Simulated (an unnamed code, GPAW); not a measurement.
# STM contrast on Br/Cr(110), part 2 of 3

What would a tunnelling microscope show on Br/Cr(110)?

GPAW 26.7.0 and the unnamed code; unnamed-code plane waves; slab in vacuum with a dipole correction, relaxation; PAW set soft_1 (the session's first sound run).

So far: The starting structure; Relaxing the atoms.

### 2. Relaxing the atoms (continued)

The electrostatic potential energy of an electron (with the applied field's), less the Fermi level, planar mean oscillates, so the rows of the table below give means over windows of 2.05 Å about each position, cut where the curve ends. Its maxima inside the range that stand out by 2 % of the span (Å: eV): 2.8: 4.90, 10.0: -1.97, 12.0: -2.39, 13.9: -3.43, 16.1: -0.394. Its minima: 9.0: -14.3, 11.0: -14.7, 13.1: -14.7, 15.0: -14.5, 16.9: -2.72.

The electrostatic potential energy of an electron (with the applied field's), less the Fermi level, planar mean by z; means over each step:

```
z (Å)  electrostatic potential energy of an electron (with the applied field's), less the Fermi level, planar mean (eV)
 1.02                                                                                                              4.84
 3.07                                                                                                              4.90
 5.12                                                                                                              4.89
 7.17                                                                                                              3.25
 9.22                                                                                                             -9.04
11.28                                                                                                             -9.40
13.32                                                                                                             -9.76
15.37                                                                                                             -8.48
17.42                                                                                                             0.318
19.47                                                                                                              4.05
21.52                                                                                                              4.08
23.57                                                                                                              4.08
25.62                                                                                                              4.13
```

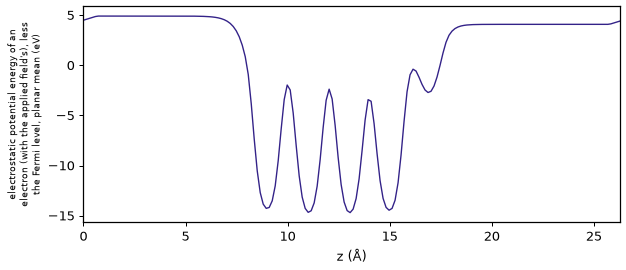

Electrostatic potential energy of an electron (with the applied field's), less the Fermi level, planar mean against z.

The valence density, planar mean oscillates, so the rows of the table below give means over windows of 2.05 Å about each position, cut where the curve ends. Its maxima inside the range that stand out by 2 % of the span (Å: e/Å³): 9.0: 2.59, 11.0: 2.60, 13.1: 2.59, 15.0: 2.62. Its minima: 10.0: 0.324, 12.0: 0.333, 13.9: 0.375.

Valence density, planar mean against z; means over each step:

```
z (Å)  valence density, planar mean (e/Å³)
 3.07                                    0
 5.12                               4.0e-4
 7.17                               0.0484
 9.22                                 1.16
11.28                                 1.17
13.32                                 1.19
15.37                                 1.11
17.42                                0.125
19.47                              0.00169
21.52                               3.1e-6
```

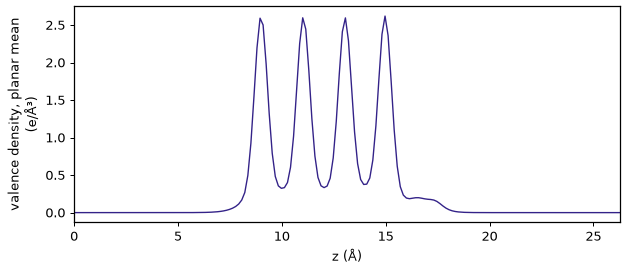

Valence density, planar mean against z.

The relaxation lowered the energy of the cell by 0.462 eV.

### 3. The slab's potential

The work function is the vacuum plateau of the electrostatic potential less the Fermi level; a dipole layer lets the two faces have plateaus of their own.

This step: GPAW, PAW setups; slab in vacuum (GPAW 26.7.0).

run.py reads:

```python
import json
import numpy as np
from ase import Atoms
from ase.dft.stm import STM
from gpaw import GPAW, PW

slab = Atoms(
    ['Cr', 'Cr', 'Cr', 'Cr', 'Cr', 'Cr', 'Cr', 'Cr', 'Cr', 'Cr', 'Cr', 'Cr', 'Cr', 'Cr', 'Cr', 'Cr', 'Br'],
    positions=[
        [0.00000, 0.00000, 9.00000],
        [2.03647, 0.00000, 11.03647],
        [0.00000, 0.00000, 13.02673],
        [2.05588, -0.00000, 14.99309],
        [2.03647, 1.44000, 9.00000],
        [4.07294, 1.44000, 11.03647],
        [2.03647, 1.44000, 13.06468],
        [4.07294, 1.41014, 14.94037],
        [2.03647, -1.44000, 9.00000],
        [4.07294, -1.44000, 11.03647],
        [2.03647, -1.44000, 13.06468],
        [4.07294, -1.41014, 14.94037],
        [4.07294, 0.00000, 9.00000],
        [6.10940, -0.00000, 11.03647],
        [4.07294, 0.00000, 13.01214],
        [6.08999, -0.00000, 14.99309],
        [0.00000, 0.00000, 16.94669]],
    cell=[[4.07294, -2.88, 0.0], [4.07294, 2.88, 0.0], [0.0, 0.0, 26.41637]],
    pbc=[True, True, False])

slab.calc = GPAW(mode=PW(400), xc='PBE', kpts={'size': (7, 7, 1), 'gamma': True},
                 occupations={'name': 'fermi-dirac', 'width': 0.1}, nbands='160%',
                 convergence={'density': 1e-05}, maxiter=200,
                 poissonsolver={'dipolelayer': 'xy'},
                 symmetry={'tolerance': 1e-3}, txt='slab.txt')
result = {}
energy = slab.get_potential_energy()
fermi = slab.calc.get_fermi_level()
v = slab.calc.get_electrostatic_potential().mean((0, 1)) - fermi
n = slab.calc.get_pseudo_density().mean((0, 1))
L = slab.cell[2, 2]
z = np.arange(len(v)) * L / len(v)
low, high = slab.positions[:, 2].min(), slab.positions[:, 2].max()
below, above = np.interp([low - 6.8, high + 6.8], z, v)
slopes = [np.interp(x, z, np.gradient(v, z)) for x in (low - 6.8, high + 6.8)]
eps = np.array([[slab.calc.get_eigenvalues(k, s) for k in range(len(slab.calc.get_ibz_k_points()))]
                for s in range(slab.calc.get_number_of_spins())]) - fermi
top, bottom = eps[eps < 0].max(), eps[eps > 0].min()
dipole = slab.get_dipole_moment()[2]
print(f'energy {energy:.4f} eV, Fermi level {fermi:.4f} eV, dipole {dipole:.5f} e A')
print(f'potential 6.8 A off the faces, from the Fermi level: lower {below:.4f} eV, upper {above:.4f} eV')
print(f'slope of the potential there: lower {slopes[0]:.5f}, upper {slopes[1]:.5f} eV/A')
print(f'nearest levels on the mesh: {top:.4f} and {bottom:.4f} eV')
print('magnetic moment', round(slab.get_magnetic_moment(), 3))
result.update(energy=energy, fermi=fermi, dipole=dipole, below=below, above=above, slopes=slopes, edges=[top, bottom],
              z=z.tolist(), v=v.tolist(), n=n.tolist(), positions=slab.positions.tolist(),
              forces=slab.get_forces(apply_constraint=False).tolist(), moments=slab.get_magnetic_moments().tolist())

# Images need the states of the whole zone, up to time reversal
slab.calc = slab.calc.fixed_density(symmetry={'point_group': False}, txt='states.txt', nbands='280%',
                                    convergence={'bands': 'CBM+2.3'})
stm = STM(slab)
result['stm'] = []
for bias in [-1.5, 2.0]:
    height = high + 3.0
    current = stm.get_averaged_current(bias, height)
    x, y, h = stm.scan(bias, current)
    i, f = divmod(height / L * stm.ldos.shape[2], 1)
    I = abs((1 - f) * stm.ldos[:, :, int(i)] + f * stm.ldos[:, :, int(i) + 1])
    print(f'bias {bias} V: mean current at 3.0 A {current:.4e}, corrugation {np.ptp(h):.4f} A')
    result['stm'].append(dict(bias=bias, current=current, h=(h - high).tolist(), I=I.tolist()))
json.dump(result, open('result.json', 'w'))
```

Run with:

```console
> OMP_NUM_THREADS=1 OPENBLAS_NUM_THREADS=1 python run.py
```

Numbers of over 12 decimals in the logs are rounded to 6 here.

The log of the run:

```text
energy -144.1723 eV, Fermi level 0.7317 eV, dipole 0.10173 e A
potential 6.8 A off the faces, from the Fermi level: lower 4.8695 eV, upper 4.1018 eV
slope of the potential there: lower -0.00018, upper 0.00016 eV/A
nearest levels on the mesh: -0.0144 and 0.0322 eV
magnetic moment 0.0
bias -1.5 V: mean current at 3.0 A 1.3236e-05, corrugation 0.9438 A
bias 2.0 V: mean current at 3.0 A 1.0176e-04, corrugation 0.9434 A
```

This run has no spin polarisation, although Cr can carry a moment.

This step gave:

```
dipole along the normal                    : 0.1017 e·Å
levels nearest the Fermi level on the mesh : -0.01436, 0.03220 eV from the Fermi level
upper work function                        : 4.102 eV
lower work function                        : 4.869 eV
corrugation -1.5                           : 0.9438 Å
corrugation 2                              : 0.9434 Å
```

The electrostatic potential energy of an electron (without an applied field's), less the Fermi level, planar mean oscillates, so the rows of the table below give means over windows of 2.01 Å about each position, cut where the curve ends. Its maxima inside the range that stand out by 2 % of the span (Å: eV): 10.0: -1.84, 12.0: -2.27, 14.1: -3.03, 16.2: -0.263. Its minima: 9.0: -22.0, 11.0: -22.2, 13.0: -22.2, 15.0: -22.0, 16.9: -5.00.

The electrostatic potential energy of an electron (without an applied field's), less the Fermi level, planar mean by z; means over each step:

```
z (Å)  electrostatic potential energy of an electron (without an applied field's), less the Fermi level, planar mean (eV)
 1.00                                                                                                                4.83
 3.01                                                                                                                4.87
 5.02                                                                                                                4.86
 7.03                                                                                                                3.75
 9.04                                                                                                               -10.7
11.05                                                                                                               -11.0
13.06                                                                                                               -11.2
15.07                                                                                                               -10.9
17.08                                                                                                               -1.04
19.09                                                                                                                4.01
21.10                                                                                                                4.10
23.11                                                                                                                4.10
25.12                                                                                                                4.11
```

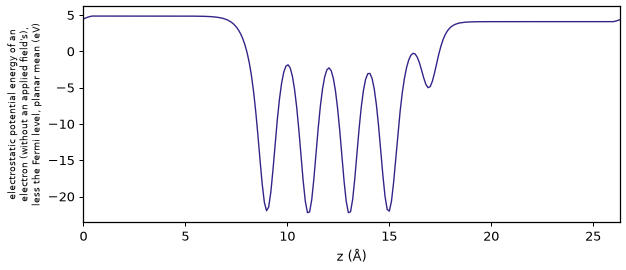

Electrostatic potential energy of an electron (without an applied field's), less the Fermi level, planar mean against z.

The pseudo valence density, planar mean oscillates, so the rows of the table below give means over windows of 1.9 Å about each position, cut where the curve ends. Its maxima inside the range that stand out by 2 % of the span (Å: e/Å³): 9.1: 0.770, 11.0: 0.774, 13.1: 0.769, 15.0: 0.800, 16.5: 0.204. Its minima: 9.9: 0.321, 12.0: 0.326, 13.9: 0.364, 16.1: 0.187.

Pseudo valence density, planar mean against z; means over each step:

```
z (Å)  pseudo valence density, planar mean (e/Å³)
 2.85                                      1.5e-6
 4.75                                      1.4e-4
 6.65                                      0.0129
 8.55                                       0.424
10.45                                       0.501
12.35                                       0.505
14.25                                       0.532
16.15                                       0.268
18.05                                      0.0668
19.95                                      3.2e-4
21.85                                      1.2e-6
```

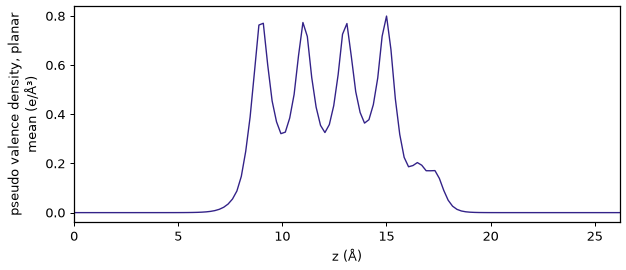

Pseudo valence density, planar mean against z.

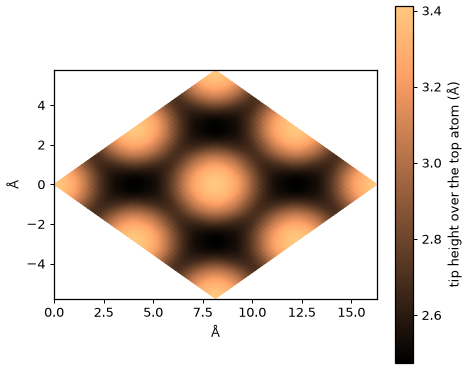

Tip height over the top atom over a1 and a2. Sample bias -1.5 V, constant current at the mean current 3.0 Å over the top atom. The cell is repeated, with its origin at the lower left corner.

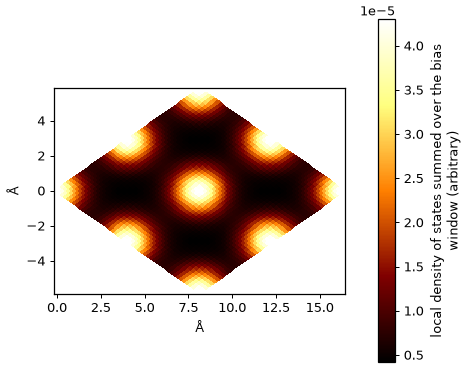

Local density of states summed over the bias window over a1 and a2. Sample bias -1.5 V, constant height 3.0 Å over the top atom. The cell is repeated, with its origin at the lower left corner.

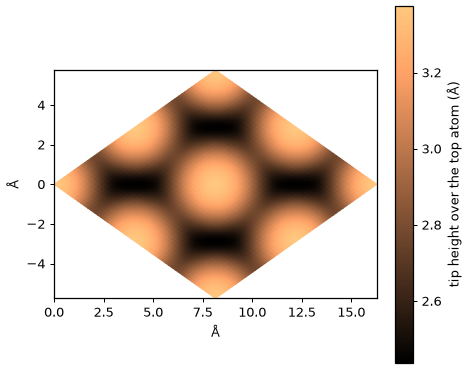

Tip height over the top atom over a1 and a2. Sample bias 2 V, constant current at the mean current 3.0 Å over the top atom. The cell is repeated, with its origin at the lower left corner.

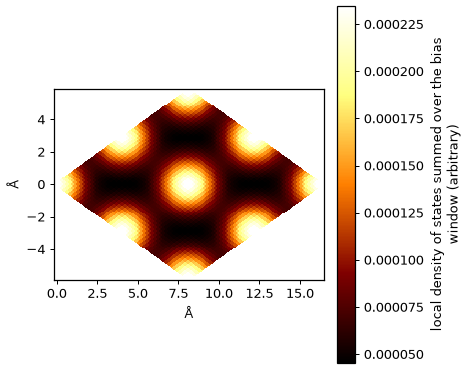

Local density of states summed over the bias window over a1 and a2. Sample bias 2 V, constant height 3.0 Å over the top atom. The cell is repeated, with its origin at the lower left corner.

Force by atom:

```
atom  x (eV/Å)  y (eV/Å)  z (eV/Å)   size
 Cr1     0.000     0.000     0.615  0.615
 Cr2    -0.005     0.000    -0.764  0.764
 Cr3     0.000     0.000     0.015  0.015
 Cr4     0.048     0.000    -0.065  0.081
 Cr5     0.000     0.000     0.743  0.743
 Cr6     0.000    -0.031    -0.560  0.561
 Cr7     0.000     0.000     0.047  0.047
 Cr8     0.000    -0.058    -0.092  0.109
 Cr9     0.000     0.000     0.743  0.743
Cr10     0.000     0.031    -0.560  0.561
Cr11     0.000     0.000     0.047  0.047
Cr12     0.000     0.058    -0.092  0.109
Cr13     0.000     0.000     0.683  0.683
Cr14     0.005     0.000    -0.764  0.764
Cr15     0.000     0.000    -0.004  0.004
Cr16    -0.048     0.000    -0.065  0.081
Br17     0.000     0.000     0.082  0.082
```

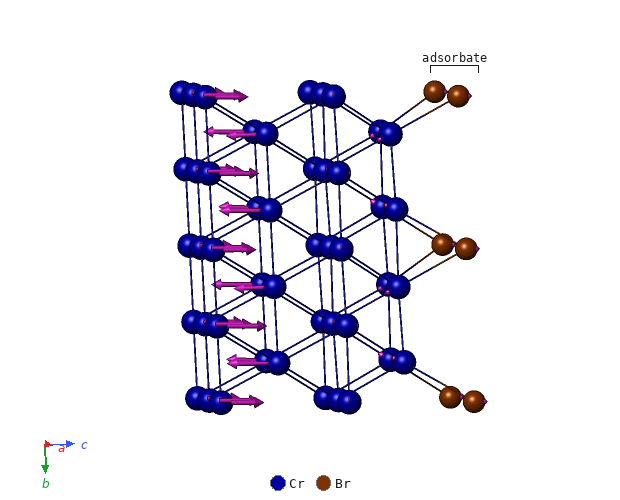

Force as arrows, the longest 0.764 eV/Å. 1×2×1 cells are drawn. Some periodic images of atoms are drawn too.

The potential is flat to 1.8e-4 eV/Å where it is read, so the vacuum is wide enough. The geometry is the other program's minimum; here the largest force on a free atom is 0.11 eV/Å.

[end of part 2 of 3]

[Logs are printed without paths, hosts, clocks, repeated set-up lines and the standing remarks that a program may print on its own settings, such as how far it seeks lower states.]

[Hosts, paths, dates, database ids (printed as entryN), source tags and the programs' standing remarks are cut or masked in the printed files.]
